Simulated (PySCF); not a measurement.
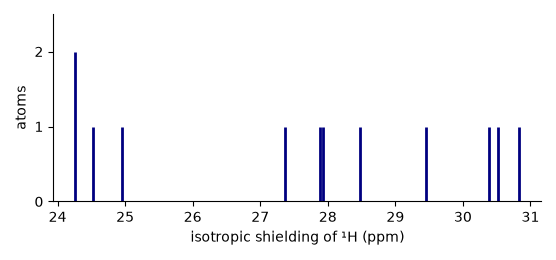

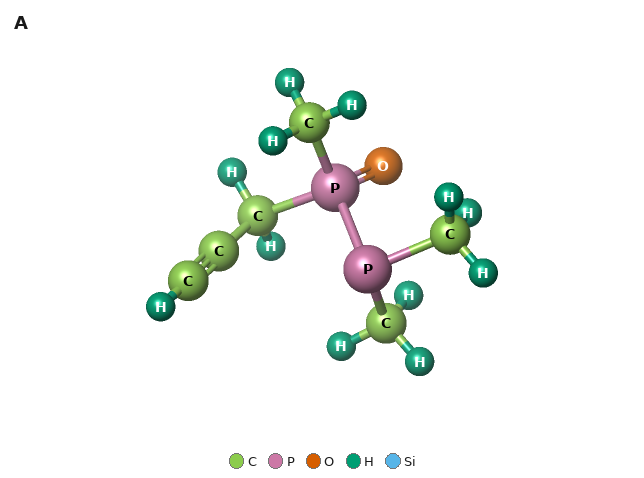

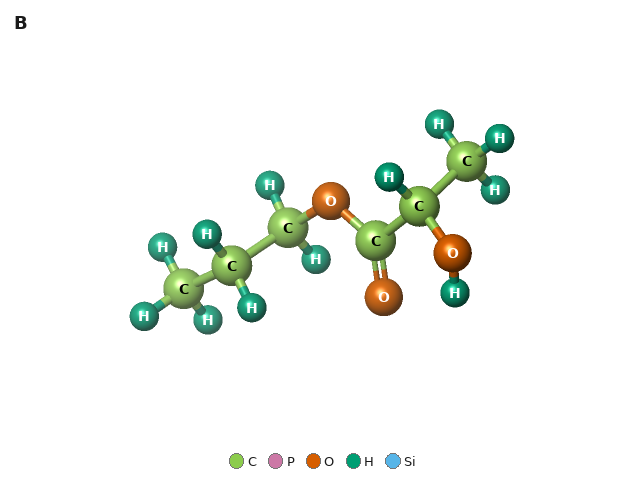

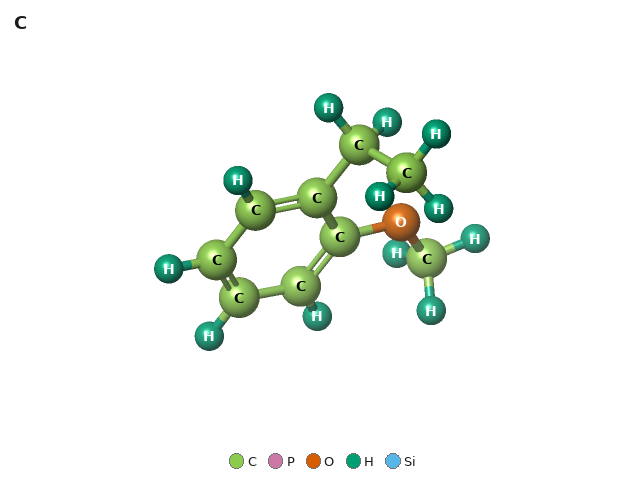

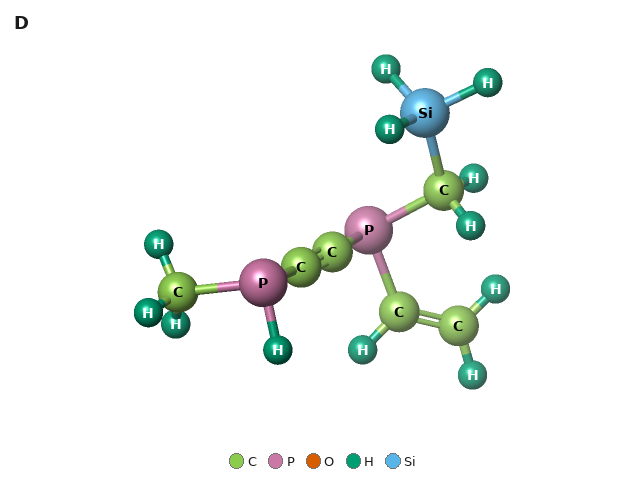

The sticks are computed shieldings of one of the molecules, for one fixed geometry (GFN2-xTB) with near-equal lines merged to their mean. Low shielding means a high chemical shift. Method: GIAO PBE0/pcSseg-1 NMR shielding, non-relativistic, gas phase (PySCF 2.14.0).

Question: Match the spectrum to a structure.

Answer: C, `CCc1ccccc1OC`. Its 12 H atoms give lines at 24.26 (2 atoms), 24.53, 24.95, 27.36, 27.88, 27.93, 28.48, 29.45, 30.39, 30.52, 30.83 ppm.

The geometry is semi-empirical. Around P, Si such bond lengths and angles can be off by a tenth of an ångström or more and by several degrees, and values that hang on the shape move with them.

Run times: 4 timed runs behind this (PBE0/pcSseg-1 NMR shielding; inputs of 21 to 22 atoms) took 48 to 57 s of wall time each, on one thread of Arm Neoverse V1. The hosts were shared with other jobs, which can slow a run.
